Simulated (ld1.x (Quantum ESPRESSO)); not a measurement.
# Pseudopotential generation for lutetium: ultrasoft, LDA (PW92)

Aim: build the potential from the settings below, then test how well it stands in for the atom: other configurations, scattering, ghost states and the plane-wave cutoff that it needs.

The numbers are computed with ld1.x (Quantum ESPRESSO) 7.5 (LDA (PW92), scalar-relativistic, spin-unpolarised reference atom).

### Step 1. The atom and the settings

The settings as typed:

```json
{"element": "lutetium (Lu, Z = 71)", "type": "ultrasoft", "frozen core": "[Kr] 4d10", "valence charge": "25", "reference configuration": "4f14 5s2 5p6 5d0 6s0 6p0 (charge +3)", "partial waves": "5s (bound): rcut 2.20, rcutus 2.35 bohr; 6s (bound, empty): rcut 2.20, rcutus 2.35 bohr; 5p (bound): rcut 1.75, rcutus 2.15 bohr; 6p (bound, empty): rcut 1.75, rcutus 2.15 bohr; 5d (bound, empty): rcut 2.10, rcutus 2.55 bohr; 5d channel at -1.4 Ry: rcut 2.10, rcutus 2.55 bohr; 4f (bound): rcut 1.20, rcutus 1.30 bohr; 4f channel at -2.25 Ry: rcut 1.20, rcutus 1.30 bohr", "local potential": "all-electron potential smoothed inside 1.05 bohr (lloc = -1)", "core correction": "Bessel-smoothed model core, default radius (core density twice the valence density)", "augmentation charge": "built from norm-conserving waves at rcut, not smoothed further"}
```

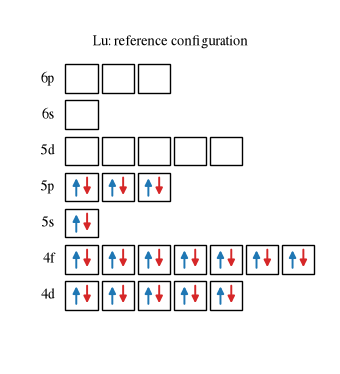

The outer shells as boxes. The arrows follow Hund's rule for the drawing; the calculation itself is spin-unpolarised.

### Step 2. The generation run

Input file Lu.in:

```
 &input
   title='Lu', zed=71., rel=1, dft='PW', iswitch=3,
   config='[Xe] 4f14 5d0 6s0 6p0',
   nld=4, rlderiv=2.75, eminld=-8.0, emaxld=5.0, deld=0.04
 /
 &inputp
   pseudotype=3, tm=.true., lloc=-1, rcloc=1.05,
   nlcc=.true., new_core_ps=.true.,
   file_pseudopw='Lu.UPF', file_wfcaegen='ae.wfc', file_wfcncgen='nc.wfc', file_beta='beta', file_chi='chi', file_wfcusgen='us.wfc'
 /
8
5S  1  0   2.00   0.00  2.20  2.35  0.0
6S  2  0   0.00   0.00  2.20  2.35  0.0
5P  2  1   6.00   0.00  1.75  2.15  0.0
6P  3  1   0.00   0.00  1.75  2.15  0.0
5D  3  2   0.00   0.00  2.10  2.55  0.0
5D  3  2   0.00  -1.40  2.10  2.55  0.0
4F  4  3  14.00   0.00  1.20  1.30  0.0
4F  4  3   0.00  -2.25  1.20  1.30  0.0
 &test
   configts(1)='4f14 5s2 5p6 5d0 6s0 6p0'
 /
```

Command:

```sh
$ ld1.x < Lu.in > Lu.out
```

The output, Lu.out (without the banner and most projector matrices):

```text
     Program LD1 v.7.5
     --------------------------- All-electron run ----------------------------

     Lu
     scalar relativistic calculation

     atomic number is 71.00
     dft =PW   lsd =0 sic =0 latt =0  beta=0.20 tr2=1.0E-14
     Exchange-correlation= PW
                           (   1   4   0   0   0   0   0)
     mesh =1271 r(mesh) = 100.71756 a.u. xmin = -7.00 dx = 0.01250
     1 Ry =  13.60569312 eV, c = 137.03599908

     n l     nl                  e(Ry)          e(Ha)          e(eV)
     1 0     1S 1( 2.00)     -4646.4653     -2323.2326    -63218.3808
     2 0     2S 1( 2.00)      -792.6584      -396.3292    -10784.6675
     2 1     2P 1( 6.00)      -697.8247      -348.9123     -9494.3884
     3 0     3S 1( 2.00)      -181.1063       -90.5531     -2464.0764
     3 1     3P 1( 6.00)      -152.6528       -76.3264     -2076.9474
     4 0     4S 1( 2.00)       -37.5793       -18.7897      -511.2928
     4 1     4P 1( 6.00)       -28.2398       -14.1199      -384.2226
     3 2     3D 1(10.00)      -118.4385       -59.2192     -1611.4377
     5 0     5S 1( 2.00)        -6.4699        -3.2349       -88.0272
     5 1     5P 1( 6.00)        -4.2824        -2.1412       -58.2646
     4 2     4D 1(10.00)       -16.0588        -8.0294      -218.4911
     4 3     4F 1(14.00)        -2.6880        -1.3440       -36.5716
     5 2     5D 1( 0.00)        -1.8614        -0.9307       -25.3252
     6 0     6S 1( 0.00)        -1.8014        -0.9007       -24.5093
     6 1     6P 1( 0.00)        -1.3203        -0.6601       -17.9635

     final scf error:  3.1E-15 reached in  28 iterations

     Etot =  -29106.003814 Ry,  -14553.001907 Ha, -396007.355927 eV

     Ekin =   31800.505729 Ry,   15900.252864 Ha,  432667.922099 eV
     Encl =  -71612.310890 Ry,  -35806.155445 Ha, -974335.125798 eV
     Eh   =   11287.090356 Ry,    5643.545178 Ha,  153568.687638 eV
     Exc  =    -581.289009 Ry,    -290.644504 Ha,   -7908.839866 eV

     normalization and overlap integrals

     s(1S/1S) =  1.000000  <r> =   0.0193  <r2> =    0.0005  r(max) =   0.0121
     s(2S/2S) =  1.000000  <r> =   0.0819  <r2> =    0.0079  r(max) =   0.0698
     s(2P/2P) =  1.000000  <r> =   0.0729  <r2> =    0.0065  r(max) =   0.0564
     s(3S/3S) =  1.000000  <r> =   0.2128  <r2> =    0.0518  r(max) =   0.1969
     s(3P/3P) =  1.000000  <r> =   0.2125  <r2> =    0.0523  r(max) =   0.1944
     s(4S/4S) =  1.000000  <r> =   0.4782  <r2> =    0.2583  r(max) =   0.4437
     s(4P/4P) =  1.000000  <r> =   0.5082  <r2> =    0.2940  r(max) =   0.4664
     s(3D/3D) =  1.000000  <r> =   0.1925  <r2> =    0.0435  r(max) =   0.1572
     s(5S/5S) =  1.000000  <r> =   1.1651  <r2> =    1.5270  r(max) =   1.0380
     s(5P/5P) =  1.000000  <r> =   1.3698  <r2> =    2.1264  r(max) =   1.1910
     s(4D/4D) =  1.000000  <r> =   0.5479  <r2> =    0.3487  r(max) =   0.4782
     s(4F/4F) =  1.000000  <r> =   0.7161  <r2> =    0.6724  r(max) =   0.4664
     s(5D/5D) =  1.000000  <r> =   2.0174  <r2> =    4.6999  r(max) =   1.6484
     s(6S/6S) =  1.000000  <r> =   2.8259  <r2> =    8.9071  r(max) =   2.5852
     s(6P/6P) =  1.000000  <r> =   3.4171  <r2> =   13.0696  r(max) =   3.1184

     ------------------------ End of All-electron run ------------------------

     --------------------- Generating US pseudopotential ---------------------

      Generating local potential from pseudized AE potential:
      Matching radius rcloc =   1.0500

      Local pseudo, rcloc= 1.038 Estimated cut-off energy=    22.43 Ry

      Computing core charge for nlcc:

       r > 0.56 : true rho core
      Core charge pseudized with two Bessel functions
      Integrated core pseudo-charge :  25.47

      Wfc   5S  rcut= 2.197  Using Troullier-Martins method
      Wfc-us  5S rcutus= 2.369  Estimated cut-off energy=    10.45 Ry

      Wfc   6S  rcut= 2.197  Using Troullier-Martins method
      Wfc-us  6S rcutus= 2.369  Estimated cut-off energy=    21.57 Ry

      Wfc   5P  rcut= 1.755  Using Troullier-Martins method
      Wfc-us  5P rcutus= 2.143  Estimated cut-off energy=    18.60 Ry

      Wfc   6P  rcut= 1.755  Using Troullier-Martins method
      Wfc-us  6P rcutus= 2.143  Estimated cut-off energy=    34.83 Ry

      Wfc   5D  rcut= 2.090  Using Troullier-Martins method
      Wfc-us  5D rcutus= 2.553  Estimated cut-off energy=    17.97 Ry

      Wfc   5D  rcut= 2.090  Using Troullier-Martins method
      Wfc-us  5D rcutus= 2.553  Estimated cut-off energy=    20.87 Ry

      Wfc   4F  rcut= 1.206  Using Troullier-Martins method
      Wfc-us  4F rcutus= 1.300  Estimated cut-off energy=    94.82 Ry

      Wfc   4F  rcut= 1.206  Using Troullier-Martins method
      Wfc-us  4F rcutus= 1.300  Estimated cut-off energy=   104.60 Ry

     ------------------- End of pseudopotential generation -------------------

     [... the all-electron block is printed once more ...]


     Computing logarithmic derivative in   2.73489

       Warning: n=3, l=1 expected 1 nodes, found 2
       Setting wfc to zero for this iteration
       (This warning will only be printed once per wavefunction)

       Zero norm: self consistency problem; state:  6 (l=  1, j=0.0)
     Computing logarithmic derivative in   2.73489
     Computing the partial wave expansion
     R is outside the sphere for l=    0 j= 0.00
     R is outside the sphere for l=    0 j= 0.00
     R is outside the sphere for l=    1 j= 0.00
     R is outside the sphere for l=    1 j= 0.00
     R is outside the sphere for l=    2 j= 0.00
     R is outside the sphere for l=    2 j= 0.00
     R is outside the sphere for l=    3 j= 0.00
     R is outside the sphere for l=    3 j= 0.00

     ---------------------- Testing the pseudopotential ----------------------

     Lu
     scalar relativistic calculation

     atomic number is 71.00   valence charge is 25.00
     dft =PW   lsd =0 sic =0 latt =0  beta=0.20 tr2=1.0E-14
     mesh =1271 r(mesh) = 100.71756 xmin = -7.00 dx = 0.01250

     n l     nl             e AE (Ry)        e PS (Ry)    De AE-PS (Ry)
     4 3     4F   1(14.00)       -2.68796       -2.68796        0.00000
     1 0     5S   1( 2.00)       -6.46988       -6.46988       -0.00000
     2 1     5P   1( 6.00)       -4.28237       -4.28237       -0.00000
     3 2     5D   1( 0.00)       -1.86137       -1.86137        0.00000
     2 0     6S   1( 0.00)       -1.80140       -1.45527       -0.34613  !
     3 1     6P   1( 0.00)       -1.32029       -1.32029        0.00000

     eps = 6.9E-15  iter =  9

     Etot =  -29106.003814 Ry,  -14553.001907 Ha, -396007.355927 eV
     Etotps =  -639.670043 Ry,    -319.835022 Ha,   -8703.154307 eV

     Ekin =      96.093791 Ry,      48.046895 Ha,    1307.422627 eV
     Encl =   -1317.858923 Ry,    -658.929462 Ha,  -17930.384092 eV
     Ehrt =     465.910327 Ry,     232.955164 Ha,    6339.032938 eV
     Ecxc =    -171.563499 Ry,     -85.781749 Ha,   -2334.240312 eV
     (Ecc =    -105.248533 Ry,     -52.624267 Ha,   -1431.979245 eV)
     Epseu=     287.748261 Ry,     143.874130 Ha,    3915.014532 eV

     ---------------------- End of pseudopotential test ----------------------
```

Run time: 3.2 s. Hardware: 1 thread of Intel Xeon Platinum 8488C, shared host. (Generation and the later configuration tests together.)

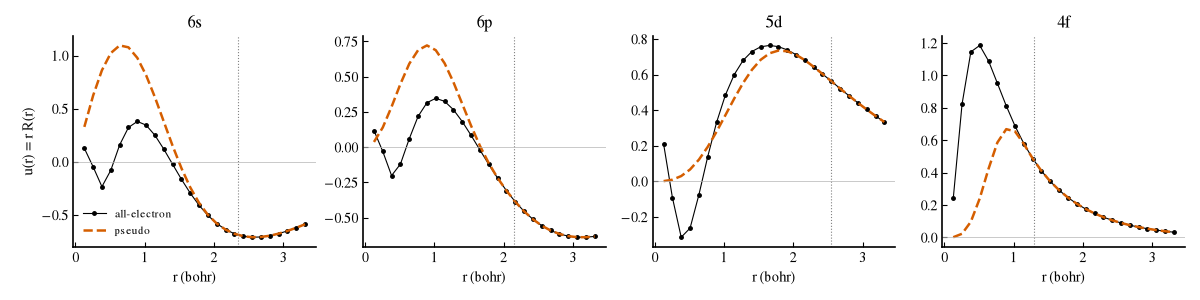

Bound waves of the atom and their pseudo partners (6s, 6p, 5d, 4f), with the matching radii dotted. The curves join 26 sampled radii, too few to resolve the innermost nodes.

### Step 3. Testing the new file in other configurations

Input file Lu.test.in:

```
 &input
   title='Lu', zed=71., rel=1, dft='PW', iswitch=2,
   config='[Xe] 4f14 5d0 6s0 6p0'
 /
 &test
   file_pseudo='Lu.UPF', nconf=10,
   configts(1)='4f14 5s2 5p6 5d0 6s0 6p0',
   configts(2)='4f14 5s2 5p6 5d1 6s2 6p0',
   configts(3)='4f14 5s2 5p6 5d1 6s1 6p0',
   configts(4)='4f14 5s2 5p6 5d1 6s0 6p0',
   configts(5)='4f14 5s2 5p6 5d2 6s1 6p0',
   configts(6)='4f13 5s2 5p6 5d0 6s0 6p0',
   configts(7)='4f13 5s2 5p6 5d2 6s2 6p0',
   configts(8)='4f14 5s2 5p6 5d0 6s2 6p0',
   configts(9)='4f14 5s2 5p6 5d1 6s2 6p0', lsdts(9)=1,
   configts(10)='4f14 5s2 5p6 5d1 6s1 6p0', lsdts(10)=1
 /
```

Command:

```sh
$ ld1.x < Lu.test.in > Lu.test.out
```

Lu.test.out, the pseudopotential blocks, each with the warnings that came before it:

```text
     Warning: n=3, l=1 expected 1 nodes, found 2
     ---------------------- Testing the pseudopotential ----------------------

     Lu
     scalar relativistic calculation

     atomic number is 71.00   valence charge is 25.00
     dft =PW   lsd =0 sic =0 latt =0  beta=0.20 tr2=1.0E-14
     mesh =1271 r(mesh) = 100.71756 xmin = -7.00 dx = 0.01250

     n l     nl             e AE (Ry)        e PS (Ry)    De AE-PS (Ry)
     4 3     4F   1(14.00)       -2.68796       -2.68796        0.00000
     1 0     5S   1( 2.00)       -6.46988       -6.46988       -0.00000
     2 1     5P   1( 6.00)       -4.28237       -4.28237       -0.00000
     3 2     5D   1( 0.00)       -1.86137       -1.86137        0.00000
     2 0     6S   1( 0.00)       -1.80140       -1.45527       -0.34613  !
     3 1     6P   1( 0.00)       -1.32029       -1.32029        0.00000

     eps = 8.2E-15  iter =  9

     Etot =  -29106.003814 Ry,  -14553.001907 Ha, -396007.355927 eV
     Etotps =  -639.670043 Ry,    -319.835022 Ha,   -8703.154306 eV

     Ekin =      96.093793 Ry,      48.046896 Ha,    1307.422657 eV
     Encl =   -1317.858923 Ry,    -658.929462 Ha,  -17930.384092 eV
     Ehrt =     465.910327 Ry,     232.955164 Ha,    6339.032936 eV
     Ecxc =    -171.563499 Ry,     -85.781749 Ha,   -2334.240312 eV
     (Ecc =    -105.248533 Ry,     -52.624267 Ha,   -1431.979245 eV)
     Epseu=     287.748259 Ry,     143.874129 Ha,    3915.014505 eV

     ---------------------- End of pseudopotential test ----------------------
```

9 tests gave no usable energy difference (4f14 5s2 5p6 5d1 6s2 6p0; 4f14 5s2 5p6 5d1 6s1 6p0; 4f14 5s2 5p6 5d1 6s0 6p0; 4f14 5s2 5p6 5d2 6s1 6p0; others); the test run stopped with "negative rho".

### Step 4. Logarithmic derivatives

Taken from the files of the generation run. The phase is arctan(r·u′/u) with u = r·R, unwrapped, with energies in Ry. A pole is an energy at which the radial function vanishes at the test radius. The pseudo phase is shifted by a multiple of π to meet the all-electron one at the reference energy. Levels narrower than the energy grid can be missing from the poles. Left out: s, p, where the overlap operator is not positive , so their phases aren't trusted. The last column is the largest difference on the grid between −1 and +1 Ry.

| channel | radius (bohr) | reference (Ry) | poles AE | poles PS | window around the reference with phases within 0.05 rad (Ry) | largest difference near zero (rad) |
| --- | --- | --- | --- | --- | --- | --- |
| d | 2.73 | -1.86 | -1.24, 4.91 | -1.24, 4.34 | below 1.0 | 0.029 |
| f | 2.73 | -2.69 | -2.67, 2.02 | -2.67, 1.98 | below 4.1 | 0.013 |

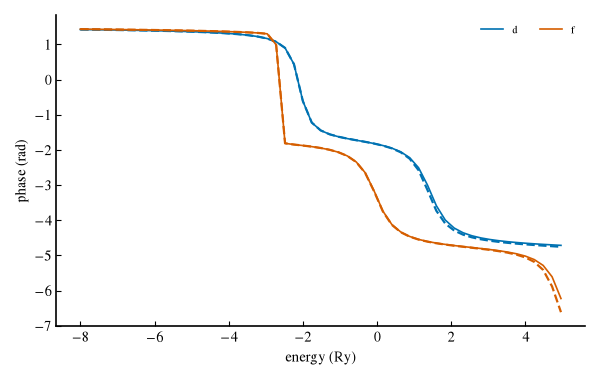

All-electron (solid) and pseudo (dashed) phases against energy.

### Step 5. Cutoff and ghost test in a Bessel basis

This step uses the generator's waves and projectors in a separate script. Basis: spherical Bessel functions vanishing at 20 bohr, q² up to the cutoff; potential fixed at the reference.

No cutoffs are read. The overlap operator is not positive in s, p (lowest eigenvalue -0.492), so the test is not defined there. The ghost test is not conclusive.

### Step 6. Summary of results

```
                                                quantity                        value
                                                 cutoffs               not determined
                                            bound ghosts               not determined
                                     configuration tests  no usable energy difference
largest phase difference near zero energy, channels read                    0.029 rad
         lowest eigenvalue of the overlap (Bessel basis)                   -0.492 (p)
```

What this shows: The overlap operator is not positive definite in s, p, so a plane-wave run would break down once the basis is large enough. The test run broke off, so later configurations gave nothing; no test gave an energy difference. No cutoffs are read. Ghosts could not be judged. Near zero energy the phases of the channels with partial waves that could be evaluated agree within 0.029 rad. These are tests on the free atom; a crystal test is still owed.
